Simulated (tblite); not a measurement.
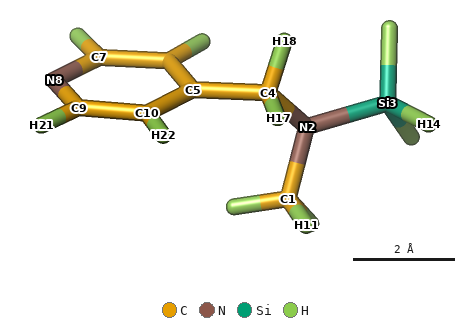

Figure 1. The input geometry (stick view, seen at a tilt; atoms are numbered from 1 in the order of the input).

## C$_{7}$H$_{12}$N$_{2}$Si: geometry relaxation

The run: geometry relaxation of C$_{7}$H$_{12}$N$_{2}$Si, SMILES CN([SiH3])Cc1ccncc1. Method and program: GFN2-xTB geometry optimisation, gas phase (tblite 0.8.0).

It belongs to a series of runs on one base structure; here: H on C replaced by 4-pyridyl.

**Input file**
```
{"job": {"kind": "relax", "xc": "GFN2-xTB", "basis": "xTB"}, "charge": 0, "multiplicity": 1}
C     -1.589300    -1.211000     0.594100
N     -1.541000     0.113600    -0.068500
Si    -2.995700     0.897900    -0.503400
C     -0.377200     0.166400    -0.984300
C      0.963000     0.116900    -0.266000
C      1.273400     1.045200     0.722900
C      2.525400     0.983400     1.323800
N      3.476200     0.077400     1.006600
C      3.155500    -0.812800     0.033100
C      1.926800    -0.827500    -0.623600
H     -1.842900    -2.003500    -0.124000
H     -2.363300    -1.226300     1.386500
H     -0.662400    -1.467200     1.102200
H     -3.569500     0.156400    -1.656300
H     -2.675400     2.299500    -0.894400
H     -3.925500     0.872000     0.667000
H     -0.448200    -0.646700    -1.712900
H     -0.377100     1.087800    -1.555700
H      0.560500     1.802200     1.040500
H      2.808200     1.680200     2.117600
H      3.924200    -1.521900    -0.207500
H      1.743900    -1.562600    -1.398400
```

The first line tells a small driver script what to run in tblite; the rest is the geometry in Å.

Machine: 1 CPU thread, shared host.

Launch command:
```bash
OMP_NUM_THREADS=1 python <driver script> task.json out
```

**The program's output**
```
step      E/eV     max force
  0    -780.54154    1.863
  1    -780.65185    0.420
  2    -780.67501    0.381
  3    -780.71310    0.309
  4    -780.72336    0.241
  5    -780.73356    0.174
  6    -780.73753    0.159
  7    -780.74222    0.140
  8    -780.74608    0.144
  9    -780.74920    0.121
 10    -780.75166    0.110
 11    -780.75420    0.134
 12    -780.75687    0.133
 13    -780.75950    0.114
 14    -780.76171    0.104
 15    -780.76333    0.100
 16    -780.76448    0.074
 17    -780.76544    0.085
 18    -780.76648    0.080
 19    -780.76761    0.082
 20    -780.76862    0.064
 21    -780.76947    0.064
 22    -780.77037    0.063
 23    -780.77155    0.094
 24    -780.77294    0.100
 25    -780.77414    0.071
 26    -780.77498    0.074
 27    -780.77569    0.068
 28    -780.77644    0.065
 29    -780.77725    0.069
 30    -780.77807    0.079
 31    -780.77890    0.080
 32    -780.77973    0.080
 33    -780.78049    0.078
 34    -780.78117    0.064
 35    -780.78196    0.074
 36    -780.78313    0.098
 37    -780.78471    0.131
 38    -780.78621    0.112
 39    -780.78719    0.066
 40    -780.78770    0.048
 41    -780.78807    0.052
 42    -780.78846    0.050
 43    -780.78878    0.038
 44    -780.78902    0.036
 45    -780.78921    0.033
 46    -780.78937    0.028
 47    -780.78950    0.024
 48    -780.78960    0.024
 49    -780.78970    0.025
 50    -780.78983    0.029
 51    -780.78999    0.030
 52    -780.79013    0.031
 53    -780.79028    0.030
 54    -780.79045    0.034
 55    -780.79064    0.034
 56    -780.79081    0.024
 57    -780.79092    0.027
 58    -780.79100    0.025
 59    -780.79109    0.021
 60    -780.79120    0.023
 61    -780.79132    0.023
 62    -780.79143    0.026
 63    -780.79157    0.031
 64    -780.79180    0.035
 65    -780.79213    0.046
 66    -780.79251    0.051
 67    -780.79285    0.041
 68    -780.79313    0.040
 69    -780.79341    0.039
 70    -780.79379    0.052
 71    -780.79426    0.061
 72    -780.79477    0.050
 73    -780.79522    0.058
 74    -780.79561    0.049
 75    -780.79600    0.043
 76    -780.79642    0.048
 77    -780.79684    0.045
 78    -780.79722    0.044
 79    -780.79757    0.040
 80    -780.79785    0.035
 81    -780.79807    0.026
 82    -780.79821    0.032
 83    -780.79834    0.031
 84    -780.79845    0.023
 85    -780.79855    0.022
 86    -780.79864    0.018
 87    -780.79870    0.017
 88    -780.79877    0.018
 89    -780.79882    0.013
 90    -780.79885    0.009
```

**Trajectory as extended XYZ (Å, eV, eV/Å), 5 of the 91 frames kept, from step=0 to step=90**
```
22
Properties=species:S:1:pos:R:3:forces:R:3 step=0 energy=-780.54154
C    -1.5893   -1.2110    0.5941   -0.7400   0.5890   0.1200
N    -1.5410    0.1136   -0.0685    1.4760  -1.0990   0.2910
Si   -2.9957    0.8979   -0.5034   -0.6550   0.3350  -0.0900
C    -0.3772    0.1664   -0.9843   -0.2090  -0.1110   0.7080
C     0.9630    0.1169   -0.2660   -0.3740  -0.1640  -0.2690
C     1.2734    1.0452    0.7229    0.2480  -0.0350   0.2020
C     2.5254    0.9834    1.3238    0.8530  -0.7260  -0.1090
N     3.4762    0.0774    1.0066   -1.5630  -0.1330  -0.9320
C     3.1555   -0.8128    0.0331   -0.1570   1.2330   0.9960
C     1.9268   -0.8275   -0.6236    0.3220   0.2040   0.3760
H    -1.8429   -2.0035   -0.1240    0.1420   0.1020   0.0680
H    -2.3633   -1.2263    1.3865    0.2260   0.2480  -0.5420
H    -0.6624   -1.4672    1.1022    0.2590   0.2070  -0.2510
H    -3.5695    0.1564   -1.6563   -0.1690   0.2590   0.1220
H    -2.6754    2.2995   -0.8944   -0.0080  -0.4800   0.1190
H    -3.9255    0.8720    0.6670    0.4250  -0.0580  -0.4260
H    -0.4482   -0.6467   -1.7129    0.0820  -0.2050   0.0060
H    -0.3771    1.0878   -1.5557   -0.3050   0.3440   0.0040
H     0.5605    1.8022    1.0405    0.1030  -0.2550  -0.1710
H     2.8082    1.6802    2.1176   -0.0870  -0.2270  -0.3070
H     3.9242   -1.5219   -0.2075    0.1850  -0.1430  -0.0310
H     1.7439   -1.5626   -1.3984   -0.0570   0.1170   0.1170
22
Properties=species:S:1:pos:R:3:forces:R:3 step=22 energy=-780.77037
C    -1.5673   -1.1927    0.5992   -0.0020  -0.0180  -0.0020
N    -1.5099    0.0642   -0.1088   -0.0390  -0.0100   0.0200
Si   -2.9735    0.8741   -0.5198   -0.0300   0.0300   0.0090
C    -0.3745    0.1508   -0.9995   -0.0350   0.0080  -0.0050
C     0.9438    0.1114   -0.2753    0.0080  -0.0050   0.0120
C     1.2449    1.0239    0.7313    0.0220   0.0040  -0.0030
C     2.4944    0.9659    1.3271    0.0140  -0.0150  -0.0090
N     3.4225    0.0840    0.9928    0.0330  -0.0170   0.0440
C     3.1320   -0.7938    0.0489    0.0110   0.0130   0.0230
C     1.9145   -0.8236   -0.6109    0.0140  -0.0110  -0.0040
H    -1.7729   -2.0354   -0.0739    0.0610  -0.0050  -0.0100
H    -2.3630   -1.1547    1.3400    0.0350   0.0170   0.0060
H    -0.6180   -1.3794    1.1070   -0.0230  -0.0050   0.0070
H    -3.7301    0.2985   -1.6456   -0.0020  -0.0120  -0.0040
H    -2.5525    2.2235   -0.8918   -0.0100   0.0260   0.0300
H    -3.7951    0.7952    0.6853    0.0180   0.0430   0.0040
H    -0.4061   -0.6557   -1.7476    0.0390  -0.0420  -0.0090
H    -0.4364    1.1005   -1.5354   -0.0310   0.0410  -0.0340
H     0.5228    1.7644    1.0382   -0.0460  -0.0200  -0.0330
H     2.7776    1.6634    2.1072   -0.0320  -0.0380  -0.0390
H     3.9117   -1.5067   -0.1912   -0.0070   0.0400   0.0260
H     1.7248   -1.5582   -1.3782    0.0020  -0.0230  -0.0300
22
Properties=species:S:1:pos:R:3:forces:R:3 step=45 energy=-780.78921
C    -1.5038   -1.1878    0.5970   -0.0050  -0.0030  -0.0080
N    -1.4962    0.0375   -0.1641    0.0220  -0.0070  -0.0090
Si   -2.9373    0.9306   -0.4554    0.0190  -0.0100  -0.0020
C    -0.3803    0.1053   -1.0808   -0.0030  -0.0090  -0.0100
C     0.9365    0.0872   -0.3497   -0.0260  -0.0060  -0.0060
C     1.1753    0.9965    0.6754   -0.0040   0.0080  -0.0120
C     2.3880    0.9466    1.3400    0.0100   0.0110  -0.0090
N     3.3426    0.0769    1.0522   -0.0050  -0.0130   0.0110
C     3.1141   -0.7901    0.0819    0.0040   0.0110  -0.0070
C     1.9350   -0.8317   -0.6465   -0.0060   0.0160   0.0010
H    -1.5753   -2.0683   -0.0534   -0.0250  -0.0130  -0.0170
H    -2.3505   -1.1902    1.2773   -0.0030  -0.0030   0.0080
H    -0.5830   -1.2757    1.1800   -0.0080   0.0000   0.0160
H    -3.7903    0.4120   -1.5390   -0.0050   0.0030   0.0000
H    -2.4819    2.2741   -0.8124    0.0000   0.0090  -0.0040
H    -3.6768    0.8869    0.8030    0.0040   0.0080   0.0130
H    -0.4133   -0.7287   -1.8000    0.0120  -0.0010   0.0110
H    -0.4560    1.0380   -1.6467   -0.0070  -0.0140   0.0030
H     0.4179    1.7164    0.9442   -0.0040   0.0040   0.0020
H     2.6122    1.6377    2.1417    0.0140   0.0030   0.0180
H     3.9164   -1.4881   -0.1182    0.0120  -0.0080  -0.0040
H     1.7963   -1.5657   -1.4271    0.0030   0.0140   0.0060
22
Properties=species:S:1:pos:R:3:forces:R:3 step=68 energy=-780.79313
C    -1.5372   -1.2198    0.5728    0.0120  -0.0200   0.0010
N    -1.4990    0.0038   -0.1878   -0.0040   0.0180   0.0350
Si   -2.9060    0.9617   -0.4230   -0.0180   0.0140  -0.0090
C    -0.3762    0.0574   -1.0952   -0.0040   0.0070   0.0120
C     0.9370    0.0825   -0.3563    0.0070  -0.0070   0.0080
C     1.1576    0.9990    0.6667   -0.0040  -0.0100   0.0060
C     2.3645    0.9610    1.3447   -0.0100   0.0100   0.0000
N     3.3308    0.0990    1.0727   -0.0030   0.0270  -0.0250
C     3.1293   -0.7597    0.0888   -0.0020   0.0100  -0.0090
C     1.9586   -0.8115   -0.6520    0.0050  -0.0020  -0.0050
H    -1.6318   -2.0956   -0.0811   -0.0090  -0.0210   0.0000
H    -2.3832   -1.2056    1.2548    0.0050   0.0130  -0.0150
H    -0.6196   -1.3296    1.1572    0.0100  -0.0180   0.0070
H    -3.8338    0.4714   -1.4577    0.0100   0.0070  -0.0110
H    -2.4012    2.2785   -0.8127   -0.0120   0.0050  -0.0060
H    -3.6028    0.9699    0.8624    0.0330   0.0050   0.0020
H    -0.3892   -0.8043   -1.7811   -0.0050   0.0130  -0.0070
H    -0.4621    0.9672   -1.6947    0.0030  -0.0040  -0.0100
H     0.3939    1.7152    0.9298   -0.0120  -0.0230  -0.0090
H     2.5717    1.6560    2.1482    0.0090  -0.0110   0.0110
H     3.9460   -1.4418   -0.1120   -0.0120   0.0030   0.0130
H     1.8423   -1.5352   -1.4454    0.0010  -0.0150   0.0130
22
Properties=species:S:1:pos:R:3:forces:R:3 step=90 energy=-780.79885
C    -1.6030   -1.2812    0.5214    0.0000   0.0050   0.0000
N    -1.5026   -0.0460   -0.2139    0.0000   0.0010  -0.0030
Si   -2.8333    1.0294   -0.3680    0.0050  -0.0070  -0.0030
C    -0.3711   -0.0263   -1.1094    0.0010   0.0010   0.0010
C     0.9333    0.0412   -0.3557    0.0000   0.0010  -0.0040
C     1.1021    0.9666    0.6691   -0.0020   0.0000  -0.0020
C     2.3115    1.0024    1.3419    0.0010   0.0020  -0.0040
N     3.3259    0.2000    1.0627    0.0010  -0.0010   0.0040
C     3.1659   -0.6795    0.0901    0.0020   0.0020   0.0030
C     1.9976   -0.8028   -0.6460    0.0010   0.0000   0.0000
H    -1.7781   -2.1335   -0.1476   -0.0040  -0.0020   0.0020
H    -2.4269   -1.2230    1.2272   -0.0020   0.0050   0.0020
H    -0.6789   -1.4690    1.0759    0.0030  -0.0030   0.0020
H    -3.8761    0.5934   -1.3130    0.0010   0.0000   0.0020
H    -2.2580    2.2891   -0.8398    0.0000  -0.0020   0.0040
H    -3.4102    1.1377    0.9715   -0.0030   0.0010   0.0000
H    -0.3745   -0.9145   -1.7596    0.0010   0.0050   0.0040
H    -0.4489    0.8565   -1.7496    0.0060  -0.0040   0.0000
H     0.2953    1.6336    0.9313   -0.0040  -0.0020  -0.0010
H     2.4842    1.7082    2.1442   -0.0040  -0.0040   0.0010
H     4.0166   -1.3198   -0.1047    0.0030  -0.0010  -0.0020
H     1.9188   -1.5429   -1.4287   -0.0060   0.0030  -0.0040
```

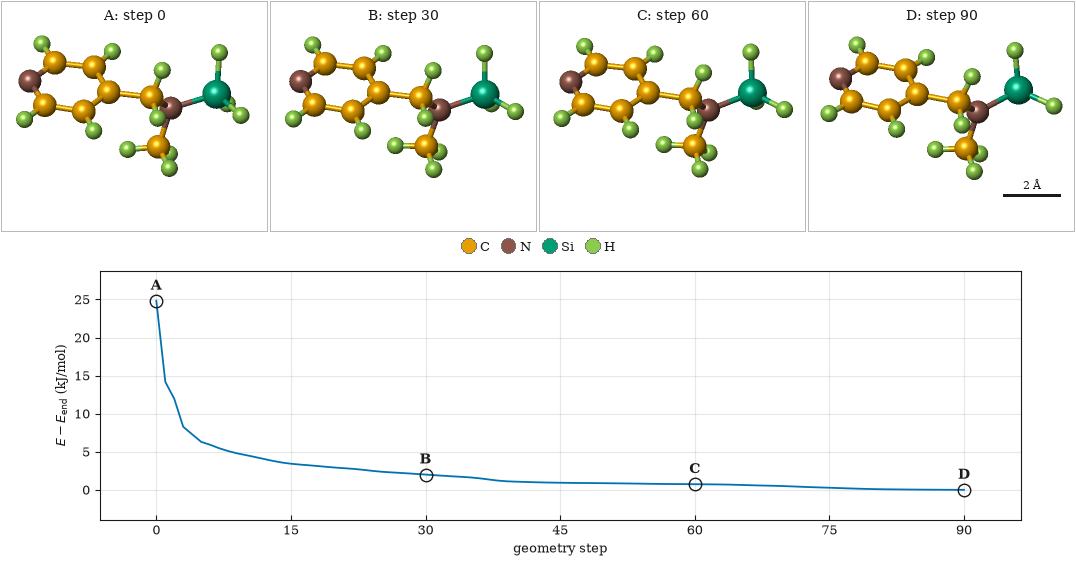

Figure 2. Frames of the relaxation (ball-and-stick view, seen at a tilt) above the curves, on which the letters mark them (steps are counted from 0).

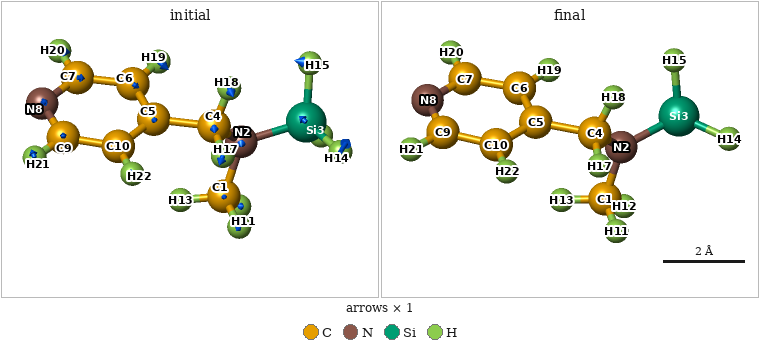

Figure 3. Before (left) and after (right) the relaxation, at one scale (ball-and-stick view, seen at a tilt). The blue arrows give the displacements, at true length. After 90 geometry steps the energy has fallen by 24.8 kJ/mol. The largest force component goes from 1.6 to 0.007 eV/Å. H16 moves most after the best rigid fit: 0.66 Å. By element the largest moves are H 0.66 Å, Si 0.25 Å, C 0.23 Å, N 0.22 Å. Distances before and after: C1–N2 1.482 → 1.441 Å, N8–C9 1.358 → 1.321 Å, Si3–H16 1.495 → 1.462 Å, C7–N8 1.351 → 1.323 Å. Among the angles that change: N2–Si3–H14 107.3° → 114.9°, H12–C1–H13 105.0° → 108.7°, Si3–N2–C4 119.7° → 122.9°. (Atoms are counted from 1 in the order of the input.)

**Summary**

- outcome: converged
- total energy: −780.7988 eV
- wall time: 0.86 s
- peak memory: 0.18 GiB

Hardware: one thread of Arm Neoverse V1. The machine was shared with other jobs.
